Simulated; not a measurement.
# 1T-ZrSeTe monolayer in a perpendicular field

Wanted: the out-of-plane response of the 1T-ZrSeTe monolayer. A positive field points along +c.

Program: an electronic-structure code. Level of theory: plane-wave DFT, PBE-D3(BJ), built-in PAW. Results are calculated unless marked as measured.

## (1) Set-up

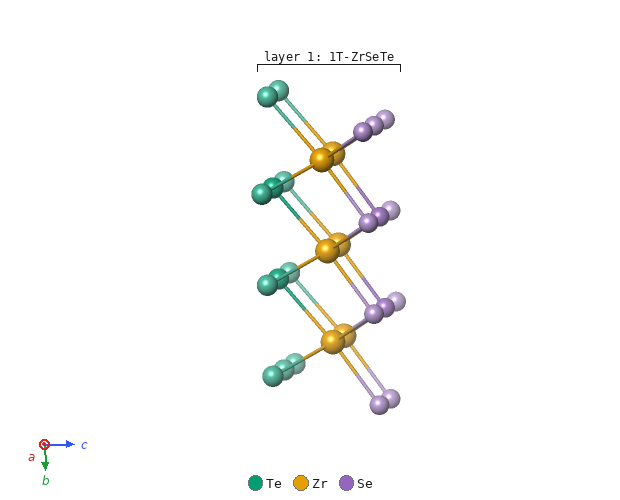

The cell as given, from the side, with the c axis across the page (tellurium teal, zirconium orange, selenium purple). 1×2×1 cells are drawn. Some periodic images of atoms are drawn too.

The cell holds 3 atoms: 1 Te, 1 Zr and 1 Se. Its edges and angles: a = 3.885 Å, b = 3.885 Å, c = 38.222 Å, α = 90.0°, β = 90.0°, γ = 120.0°. Vacuum lies along c.

## (2) Relaxation

The starting cell is a guess, so the in-plane lattice and the atoms are relaxed first, with the slab cut off from its images along the normal.

input.yaml

```yaml
crystal:
  lattice:
    - [3.885, 0.0, 0.0]
    - [-1.9425, 3.3645086937, 0.0]
    - [0.0, 0.0, 38.2219849649]
  atoms:
    - { symbol: Te, position: [0.6666666667, 0.3333333333, 0.4526190886] }
    - { symbol: Zr, position: [0.0, 0.0, 0.5037510983] }
    - { symbol: Se, position: [0.3333333333, 0.6666666667, 0.5473809114] }
  periodic: [true, true, false]
kpoints:
  mp_grid: { grid: [12, 12, 1] }
hamiltonian:
  xc: pbe
  dispersion: d3bj
scf:
  occupations: { method: fermi_dirac, width: 0.05 }
  convergence: { dr2_threshold: 1.0e-09 }
relax:
  f_tol: 0.004
  max_steps: 90
  cell: {}
output:
  write_potential: true
  write_density: true
  volumetric_format: npy
```

On the command line:

```
dft run input.yaml --threads 2 --pin off --max-ram 3072MiB --backend cpu --events-out ev --progress --plain --runs-dir out
```

Numbers of over 12 decimals in the logs are rounded to 6 here.

Log:

```text
Warning: relax.cell: scf.convergence.dr2_threshold = 1e-9 eV is looser than the 1.61674103505e-10 eV advised for a relaxation that steers and ends on the stress (1e-10 eV for each atom of the cell: 3, times the square of relax.cell.stress_2d_tol = 0.05 N/m over 13.6 Å (the atoms' height at the walk's start and 5 Å past either face), 3.671e-2 GPa, over a crystal's default 0.05). What an SCF threshold leaves in a stress goes as its square root, and in the free energy as the threshold itself, and one threshold admits the most on a small cell: [figures from the program's tests cut] Set scf.convergence.dr2_threshold to 1.61674103505e-10 eV or tighter. [rest of the remark cut]
Engine: dft, aarch64-unknown-linux-gnu
Pseudopotentials: kind: paw
Pseudopotential: Te, paw, valence charge 16, recommended cutoff 420 eV (normal), Te.paw
Pseudopotential: Zr, paw, valence charge 12, recommended cutoff 420 eV (normal), Zr.paw
Pseudopotential: Se, paw, valence charge 16, recommended cutoff 420 eV (normal), Se.paw
Functional definition: PBE
  parameter kappa = 0.804
  parameter beta = 0.066725
  exchange = pbe_x(kappa = kappa, mu = beta*pi^2/3)
  correlation = pbe_c(beta = beta)
Crystal: 3 atoms, lattice volume = 499.604 Å³
Basis set: ecut = 420 eV, 9895 PW (Γ), exchange–correlation on 54×54×512 points (8 copies of the dense FFT grid, shifted against one another)
Bands: 27, of which v1, the nominal top of the filled ones, is band 22 counted from 1 (21 counted from 0)
Symmetry: 6 space group operations
Space group: P3m1 (ITA 156), of the structure as read, at distance tolerance 7.9e-5 Å
k-points: 19 of 144 (time reversal used)
Non-local potential: Te, projectors of the file, l = 0: 2, l = 1: 2, l = 2: 2, l = 3: 2
Non-local potential: Zr, projectors of the file, l = 0: 3, l = 1: 2, l = 2: 2, l = 3: 2
Non-local potential: Se, projectors of the file, l = 0: 2, l = 1: 2, l = 2: 3, l = 3: 1
PAW form: soft (Blöchl's): semilocal exchange-correlation on the pseudo side does not see the compensation charge
PAW one-centre angular grid: Te, 590 points (default); XC on 64 Gauss nodes
PAW one-centre angular grid: Zr, 590 points (default); XC on 64 Gauss nodes
PAW one-centre angular grid: Se, 590 points (default); XC on 64 Gauss nodes
Initial density: superposition of atomic densities (neutral atoms: chi_scale 0, normalization atom), corrected by the library's trained network
Initial wavefunctions: pseudopotential atomic-orbital guess
Functional: x = pbe(κ = 0.804, μ = 0.219515), c = pbe(β = 0.066725)
SCF iter   1: F=—  HF=-16636.952591 eV  |F-HF|=—  |Δ(HF+E_count)|=         —  Δρ=1.24e-3  dr2=1.06e-1  ethr=1.77e-3  ⟨swp⟩=12.7  Hψ=3346  notcnv=0
preconditioner: auto → LDOS  [metal: Δε(μ)=0.034 eV  Ē_g=6.932 eV  σ=0.050 eV  W_gap=0.17  n_scr=22 (ndim 8)  ℏωp=6.6 eV  f_vac=0.801  D(μ)=1.07/eV (n_scr^D=6)  β→1.0]
SCF iter   2: F=—  HF=-16636.957801 eV  |F-HF|=—  |Δ(HF+E_count)|=   5.21e-3  Δρ=1.46e-3  dr2=1.34e-1  ethr=2.40e-4  ⟨swp⟩=4.3  Hψ=1147  notcnv=0  defer=1
SCF iter   3: F=—  HF=-16636.944478 eV  |F-HF|=—  |Δ(HF+E_count)|=   1.33e-2  Δρ=4.30e-4  dr2=6.30e-3  ethr=2.40e-4  ⟨swp⟩=2.7  Hψ=697  notcnv=0  defer=1
SCF iter   4: F=—  HF=-16636.944371 eV  |F-HF|=—  |Δ(HF+E_count)|=   1.07e-4  Δρ=1.63e-4  dr2=2.44e-4  ethr=1.43e-5  ⟨swp⟩=3.3  Hψ=904  notcnv=0  defer=1
SCF iter   5: F=—  HF=-16636.944334 eV  |F-HF|=—  |Δ(HF+E_count)|=   3.69e-5  Δρ=3.27e-5  dr2=5.64e-6  ethr=5.54e-7  ⟨swp⟩=3.0  Hψ=947  notcnv=0  defer=1
SCF iter   6: F=—  HF=-16636.944334 eV  |F-HF|=—  |Δ(HF+E_count)|=   1.34e-7  Δρ=1.22e-5  dr2=1.38e-6  ethr=1.28e-8  ⟨swp⟩=3.6  Hψ=1104  notcnv=0  defer=1
SCF iter   7: F=—  HF=-16636.944417 eV  |F-HF|=—  |Δ(HF+E_count)|=   8.24e-5  Δρ=3.54e-6  dr2=6.78e-8  ethr=3.13e-9  ⟨swp⟩=3.2  Hψ=1113  notcnv=0  defer=1
SCF iter   8: F=—  HF=-16636.944417 eV  |F-HF|=—  |Δ(HF+E_count)|=   2.05e-7  Δρ=1.10e-6  dr2=1.21e-8  ethr=1.54e-10  ⟨swp⟩=3.2  Hψ=1051  notcnv=0  defer=1
SCF iter   9: F=-16636.944417 eV  HF=-16636.944417 eV  |F-HF|=5.65e-9  |Δ(HF+E_count)|=   9.03e-9  Δρ=2.79e-7  dr2=5.86e-10  ethr=2.27e-12  ⟨swp⟩=9.6  Hψ=3871  notcnv=0
SCF 1 converged in 9 iterations: F = -16636.944417 eV  dr2 = 5.86e-10
  greatest PAW one-centre occupation: 1.000 electrons in one spin orbital (limit 2), on the Se atom at site 2 (counted from 0), in its partial waves of l = 2
relax step   1: F+E_penalty+E_count = -16636.94441691 eV  Δ(F+E_penalty+E_count) = +0.000e0 eV  max|allowed force component| = 1.422e0 eV/Å  Δτ_max = 0.0000 Å  P = -3.261 N/m  Ω = 499.604 Å³  fix = [c, alpha, beta]  reactions: c -0.000 N/m  (9 SCF iters, accepted)
Crystal: 3 atoms, lattice volume = 494.321 Å³
Basis set: ecut = 420 eV, 9715 PW (Γ), exchange–correlation on 54×54×512 points (8 copies of the dense FFT grid, shifted against one another)
Initial density: handed on by an earlier stage of this run
Initial wavefunctions: those handed on with the density
iter 1 solved again at ethr=6.92e-4 eV; its pass at ethr=3.10e-3 eV (dr2=3.04e-1 eV) is discarded
SCF iter   1: F=—  HF=-16637.153683 eV  |F-HF|=—  |Δ(HF+E_count)|=         —  Δρ=4.01e-3  dr2=3.05e-1  ethr=6.92e-4  ⟨swp⟩=1.6  Hψ=3559  notcnv=0
preconditioner: auto → LDOS  [insulator: Δε(μ)=0.227 eV  Ē_g=7.287 eV  σ=0.050 eV  W_gap=0.70  n_scr=22 (ndim 8)  ℏωp=6.7 eV  f_vac=0.809  D(μ)=0.53/eV (n_scr^D=4)  ε∞_Penn≈1.8  β→1.0]
SCF iter   2: F=—  HF=-16637.203814 eV  |F-HF|=—  |Δ(HF+E_count)|=   5.01e-2  Δρ=4.98e-3  dr2=6.05e-1  ethr=6.92e-4  ⟨swp⟩=4.6  Hψ=1045  notcnv=0
SCF iter   3: F=—  HF=-16637.110826 eV  |F-HF|=—  |Δ(HF+E_count)|=   9.30e-2  Δρ=1.23e-3  dr2=3.70e-2  ethr=6.92e-4  ⟨swp⟩=3.7  Hψ=911  notcnv=0  defer=1
SCF iter   4: F=—  HF=-16637.104421 eV  |F-HF|=—  |Δ(HF+E_count)|=   6.40e-3  Δρ=3.98e-4  dr2=1.33e-3  ethr=8.41e-5  ⟨swp⟩=2.9  Hψ=892  notcnv=0  defer=1
SCF iter   5: F=—  HF=-16637.104646 eV  |F-HF|=—  |Δ(HF+E_count)|=   2.25e-4  Δρ=8.89e-5  dr2=4.12e-5  ethr=3.03e-6  ⟨swp⟩=3.3  Hψ=1036  notcnv=0  defer=1
SCF iter   6: F=—  HF=-16637.104624 eV  |F-HF|=—  |Δ(HF+E_count)|=   2.26e-5  Δρ=3.43e-5  dr2=7.46e-6  ethr=9.36e-8  ⟨swp⟩=3.1  Hψ=1090  notcnv=0  defer=1
SCF iter   7: F=—  HF=-16637.104634 eV  |F-HF|=—  |Δ(HF+E_count)|=   1.06e-5  Δρ=1.50e-5  dr2=2.79e-6  ethr=1.70e-8  ⟨swp⟩=3.1  Hψ=1112  notcnv=0  defer=1
SCF iter   8: F=—  HF=-16637.104711 eV  |F-HF|=—  |Δ(HF+E_count)|=   7.63e-5  Δρ=5.20e-6  dr2=2.72e-7  ethr=6.35e-9  ⟨swp⟩=3.3  Hψ=945  notcnv=0  defer=1
SCF iter   9: F=—  HF=-16637.104711 eV  |F-HF|=—  |Δ(HF+E_count)|=   1.63e-7  Δρ=1.34e-6  dr2=1.34e-8  ethr=6.19e-10  ⟨swp⟩=3.1  Hψ=965  notcnv=0  defer=1
[...]
Basis set: ecut = 420 eV, 9691 PW (Γ), exchange–correlation on 54×54×512 points (8 copies of the dense FFT grid, shifted against one another)
iter 1 solved again at ethr=3.35e-5 eV; its pass at ethr=3.10e-3 eV (dr2=1.48e-2 eV) is discarded
SCF iter   1: F=—  HF=-16637.119789 eV  |F-HF|=—  |Δ(HF+E_count)|=         —  Δρ=8.65e-4  dr2=1.41e-2  ethr=3.35e-5  ⟨swp⟩=2.0  Hψ=3019  notcnv=0
preconditioner: auto → LDOS  [insulator: Δε(μ)=0.188 eV  Ē_g=7.385 eV  σ=0.050 eV  W_gap=0.63  n_scr=22 (ndim 8)  ℏωp=6.7 eV  f_vac=0.807  D(μ)=0.55/eV (n_scr^D=4)  ε∞_Penn≈1.8  β→1.0]
SCF iter   2: F=—  HF=-16637.121077 eV  |F-HF|=—  |Δ(HF+E_count)|=   1.29e-3  Δρ=8.04e-4  dr2=2.69e-2  ethr=3.20e-5  ⟨swp⟩=3.0  Hψ=918  notcnv=0
SCF iter   3: F=—  HF=-16637.117995 eV  |F-HF|=—  |Δ(HF+E_count)|=   3.08e-3  Δρ=1.44e-4  dr2=3.05e-4  ethr=3.20e-5  ⟨swp⟩=2.7  Hψ=775  notcnv=0
SCF iter   4: F=—  HF=-16637.117997 eV  |F-HF|=—  |Δ(HF+E_count)|=   1.50e-6  Δρ=1.10e-4  dr2=4.33e-4  ethr=6.92e-7  ⟨swp⟩=3.6  Hψ=967  notcnv=0
SCF iter   5: F=—  HF=-16637.117960 eV  |F-HF|=—  |Δ(HF+E_count)|=   3.67e-5  Δρ=2.28e-5  dr2=8.43e-6  ethr=6.92e-7  ⟨swp⟩=2.8  Hψ=684  notcnv=0
SCF iter   6: F=—  HF=-16637.117953 eV  |F-HF|=—  |Δ(HF+E_count)|=   7.17e-6  Δρ=6.43e-6  dr2=1.37e-7  ethr=1.91e-8  ⟨swp⟩=3.6  Hψ=1034  notcnv=0
SCF iter   7: F=—  HF=-16637.118036 eV  |F-HF|=—  |Δ(HF+E_count)|=   8.31e-5  Δρ=1.97e-6  dr2=4.01e-8  ethr=3.12e-10  ⟨swp⟩=3.6  Hψ=1159  notcnv=0
SCF iter   8: F=—  HF=-16637.118036 eV  |F-HF|=—  |Δ(HF+E_count)|=   6.04e-8  Δρ=5.94e-7  dr2=3.31e-9  ethr=9.11e-11  ⟨swp⟩=2.8  Hψ=962  notcnv=0
SCF iter   9: F=-16637.118036 eV  HF=-16637.118036 eV  |F-HF|=2.09e-9  |Δ(HF+E_count)|=   1.10e-8  Δρ=1.84e-7  dr2=1.05e-10  ethr=2.27e-12  ⟨swp⟩=11.8  Hψ=3671  notcnv=0
SCF 3 converged in 9 iterations: F = -16637.118036 eV  dr2 = 1.05e-10
relax step   3: F+E_penalty+E_count = -16637.11803589 eV  Δ(F+E_penalty+E_count) = -1.333e-2 eV  max|allowed force component| = 3.286e-1 eV/Å  Δτ_max = 0.0328 Å  P = +0.033 N/m  Ω = 493.161 Å³  energy of the carried Pulay correction = +1.227e-4 eV  fix = [c, alpha, beta]  reactions: c +0.000 N/m  (9 SCF iters, accepted)
[...]
relax step   4: F+E_penalty+E_count = -16637.12746430 eV  Δ(F+E_penalty+E_count) = -9.428e-3 eV  max|allowed force component| = 2.011e-2 eV/Å  Δτ_max = 0.0403 Å  P = -0.247 N/m  Ω = 488.382 Å³  energy of the carried Pulay correction = +2.148e-4 eV  fix = [c, alpha, beta]  reactions: c -0.000 N/m  (8 SCF iters, accepted)
[...]
relax step   5: F+E_penalty+E_count = -16637.12803789 eV  Δ(F+E_penalty+E_count) = -5.736e-4 eV  max|allowed force component| = 8.509e-3 eV/Å  Δτ_max = 0.0033 Å  P = -0.097 N/m  Ω = 486.176 Å³  energy of the carried Pulay correction = +2.576e-4 eV  fix = [c, alpha, beta]  reactions: c -0.000 N/m  (7 SCF iters, accepted)
[...]
relax step   6: F+E_penalty+E_count = -16637.12816446 eV  Δ(F+E_penalty+E_count) = -1.266e-4 eV  max|allowed force component| = 4.224e-4 eV/Å  Δτ_max = 0.0022 Å  P = -0.001 N/m  Ω = 484.748 Å³  energy of the carried Pulay correction = +2.854e-4 eV  fix = [c, alpha, beta]  reactions: c -0.000 N/m  (6 SCF iters, accepted)
Initial wavefunctions: pseudopotential atomic-orbital guess (no wavefunctions were taken with the density)
iter 1 solved again at ethr=6.06e-7 eV; its pass at ethr=3.10e-3 eV (dr2=2.67e-4 eV) is discarded
SCF iter   1: F=—  HF=-16637.127764 eV  |F-HF|=—  |Δ(HF+E_count)|=         —  Δρ=1.15e-5  dr2=8.63e-8  ethr=6.06e-7  ⟨swp⟩=6.4  Hψ=5302  notcnv=0
eigensolver tolerance schedule: the retry pair's looser diagonalisation over-reported the residual by 3088.71 of it (diagonalisation noise at 1.53 of the residual, at the tolerance the schedule requests for it); recorded, not acted on — ethr = c·dr2/N_el stays at c = 1.0e-1
preconditioner: auto → LDOS  [metal: Δε(μ)=0.042 eV  Ē_g=7.363 eV  σ=0.050 eV  W_gap=0.21  n_scr=22 (ndim 8)  ℏωp=6.7 eV  f_vac=0.805  D(μ)=1.03/eV (n_scr^D=6)  β→1.0]
SCF iter   2: F=—  HF=-16637.127859 eV  |F-HF|=—  |Δ(HF+E_count)|=   9.51e-5  Δρ=2.69e-6  dr2=3.25e-8  ethr=1.96e-10  ⟨swp⟩=4.5  Hψ=1497  notcnv=0
SCF iter   3: F=—  HF=-16637.127859 eV  |F-HF|=—  |Δ(HF+E_count)|=   2.84e-8  Δρ=9.19e-7  dr2=8.95e-9  ethr=7.38e-11  ⟨swp⟩=2.9  Hψ=1004  notcnv=0
SCF iter   4: F=-16637.127859 eV  HF=-16637.127859 eV  |F-HF|=1.66e-9  |Δ(HF+E_count)|=  9.39e-10  Δρ=2.03e-7  dr2=4.23e-10  ethr=2.27e-12  ⟨swp⟩=14.9  Hψ=4667  notcnv=0
SCF 7 converged in 4 iterations: F = -16637.127859 eV  dr2 = 4.23e-10
relax step   7: F+E_penalty+E_count = -16637.12785887 eV  Δ(F+E_penalty+E_count) = +3.056e-4 eV  max|allowed force component| = 5.321e-4 eV/Å  Δτ_max = 0.0000 Å  P = -0.000 N/m  Ω = 484.748 Å³  fix = [c, alpha, beta]  reactions: c -0.000 N/m  stress off target by 1.08e-4 N/m on what of the cell is left free  SCF on the basis re-selected at this cell (its energy is not comparable with the rows above)  (4 SCF iters)
basis re-selected at this cell: Δ(F+E_penalty+E_count) = +3.056e-4 eV, ΔP = +0.001 N/m vs the last step (what re-selecting the basis moved, of the pressure what is left beyond the Pulay correction that the steps carried, after the strain that the cell walked since its last selection, with what the two solves' SCF thresholds leave and, on support functions, any second-order correction that the steps lacked; it is no m [...]
SCF converged after 4 iterations
Free energy (F): -16637.127859 eV
Harris-Foulkes:  -16637.127859 eV  (|F-HF|=1.66e-9)
Internal energy: -16637.120223 eV  (E = F + TS)
E sigma→0 (E₀):  -16637.124041 eV
Entropy (-TS):   -0.007635 eV (-2.545 meV/atom)
Fermi energy:    -4.895752 eV
--- Per-component energies (eV) ---
  E_band       = -1396.925778
  E_kinetic    = 632.010156
  E_local      = -111925.188943  (includes V_loc(G=0)·N_el)
  E_nonlocal   = -827.329274
  E_hartree    = 55679.097965
  E_xc         = -390.798830
  E_vxc        = -393.990206  (∫ρ·V_xc dr)
  E_paw        = -9527.165126  (= ΣΔE_a)
  E_vpaw       = -240.620041  (= ΣTr[D̂ρ^β])
  E_aug_tail   = -0.000742  (compensation charges beyond the density's cutoff)
  E_ewald      = 49723.155488
  E_disp       = -0.900918  (pairwise vdW)
  E_smearing   = -0.007635  (= −TS)
  E_closure    = -0.000000  (closes the sum)
  Σ components = -16637.127859   (vs F -16637.127859, Δ=0.00e0)
--- Forces (eV/Å), atoms counted from 1 ---
  atom   1  Te     0.00000000     0.00000000    -0.00053180
  atom   2  Zr    -0.00000000    -0.00000000     0.00021953
  atom   3  Se     0.00000000    -0.00000000     0.00031329
  max |Σ_I F_I| component: 1.02e-6 eV/Å
--- 2D stress c σ (N/m, compression-positive) ---
       -0.000108      -0.000000       0.000000
       -0.000000      -0.000108      -0.000000
        0.000000      -0.000000      -0.000000
  P = ½ c Tr σ = -0.0001 N/m
--- Band table (eV; the first three rows and the last of 19) ---
  k-point 0: bands = [... 18 lower, -7.5846, -6.5934, -4.5375, -4.5375, -4.1572, -4.1572, -3.7700, -1.0426, ... 1 higher]
  k-point 1: bands = [... 18 lower, -7.5632, -6.4003, -5.2862, -4.9302, -4.0691, -3.7530, -3.5151, -1.3794, ... 1 higher]
  k-point 2: bands = [... 18 lower, -7.5200, -6.5194, -6.0574, -5.3674, -4.2316, -3.3009, -3.2225, -1.8094, ... 1 higher]
  k-point 18: bands = [... 18 lower, -8.5076, -7.4496, -7.3981, -7.1195, -3.3188, -3.1222, -3.0326, -1.3423, ... 1 higher]
  the weakly bound empty levels are not read free of the cell's end (no_gap_told)
--- Relaxed structure (6 steps of the walk, 6 accepted, 1 SCFs on fresh bases) ---
  F+E_penalty+E_count = -16637.12785887 eV   max|allowed force component| = 5.321e-4 eV/Å   (the final SCF, on the basis selected at the relaxed cell)
  cell:  # Å, volume = 484.7484 Å³
    - [3.826804, -4.307354903038528e-18, 0]
    - [-1.913402, 3.314110, 0]
    - [0, 0, 38.2219849649]
  atoms:
    - { symbol: Te, position: [0.666667, 0.333333, 0.454920] }
    - { symbol: Zr, position: [7.213141902270069e-19, 0, 0.504742] }
    - { symbol: Se, position: [0.333333, 0.666667, 0.544090] }
```

The job ended after 2.4 min (2 threads of Arm Neoverse N1, shared host; peak memory 0.79 GiB).

Step by step:

| step | energy less that of the first step (eV) | largest force component (eV/Å) | volume (Å³) |
| --- | --- | --- | --- |
| 1 | 0.0000 | 1.4215 | 499.60 |
| 2 | -0.1603 | 0.5351 | 494.32 |
| 3 | -0.1736 | 0.3286 | 493.16 |
| 4 | -0.1830 | 0.0201 | 488.38 |
| 5 | -0.1836 | 0.0085 | 486.18 |
| 6 | -0.1837 | 0.0004 | 484.75 |
| 7* | -0.1834 | 0.0005 | 484.75 |

Relaxation steps marked * repeat the geometry before them on a plane-wave basis chosen anew for their cell, so energy and pressure can jump there.

The run keeps the 6 symmetry operations that it works with, so distortions that break them were not tested.

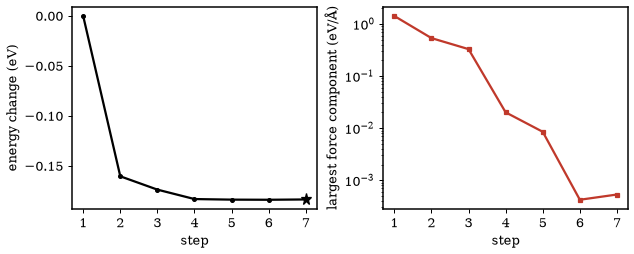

Energy and largest force along the relaxation. Stars mark steps on a basis chosen anew.

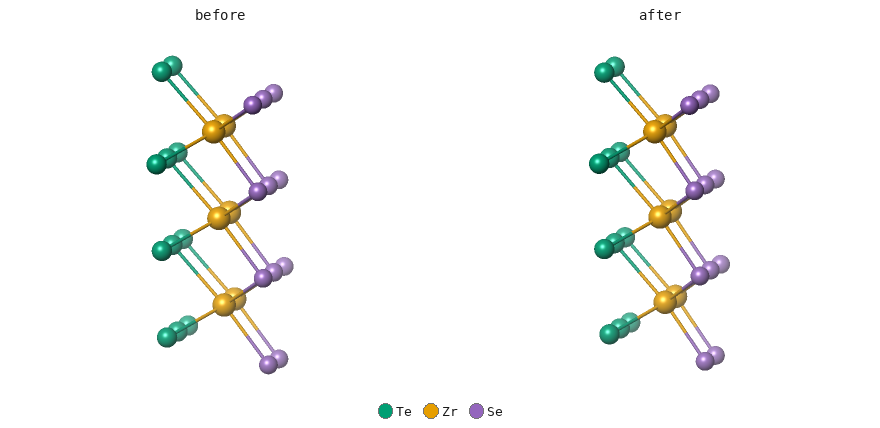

The structure before and after the relaxation, drawn at the same scale.

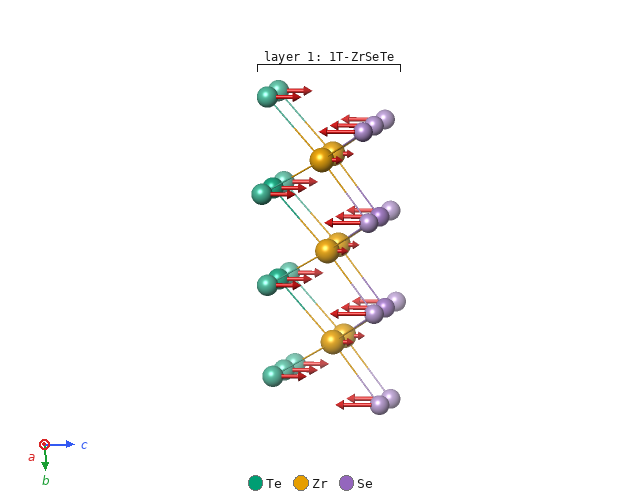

Displacements in the relaxation, exaggerated, measured against the changing cell; the longest in the cell stands for 0.13 Å. 1×2×1 cells are drawn. Some periodic images of atoms are drawn too.

| cell as run | before | after | change |
| --- | --- | --- | --- |
| a (Å) | 3.885 | 3.827 | -1.5 % |
| b (Å) | 3.885 | 3.827 | -1.5 % |

The atoms that moved most (Å, along periodic axes as changes of fractional coordinates times the final cell, across vacuum about the mean position):

| atom | dx | dy | dz | length |
| --- | --- | --- | --- | --- |
| Se3 | 0.000 | 0.000 | -0.126 | 0.126 |
| Te1 | 0.000 | 0.000 | 0.088 | 0.088 |
| Zr2 | 0.000 | 0.000 | 0.038 | 0.038 |

The relaxed structure:

```xyz
3
Lattice="3.8268 0.0000 0.0000 -1.9134 3.3141 0.0000 0.0000 0.0000 38.2220" Properties=species:S:1:pos:R:3
Te    1.9134    1.1047   17.3879
Zr    0.0000    0.0000   19.2922
Se    0.0000    2.2094   20.7962
```

This step gave:

| Property | Result |
| --- | --- |
| energy at zero smearing | -16637.1240 eV |

The lattice constant a goes from 3.885 to 3.827 Å.

[end of part 1 of 2]

[Logs are printed without paths, hosts, clocks, repeated set-up lines and the standing remarks that a program may print on its own settings, such as how far it seeks lower states.]

[Hosts, paths, dates, database ids (printed as entryN), source tags and the programs' standing remarks are cut or masked in the printed files.]

[Maps of the electrostatic potential energy from the program leave out the sawtooth potential of an applied field or a dipole correction, so their vacuum need not be flat; planar profiles and work functions include it.]
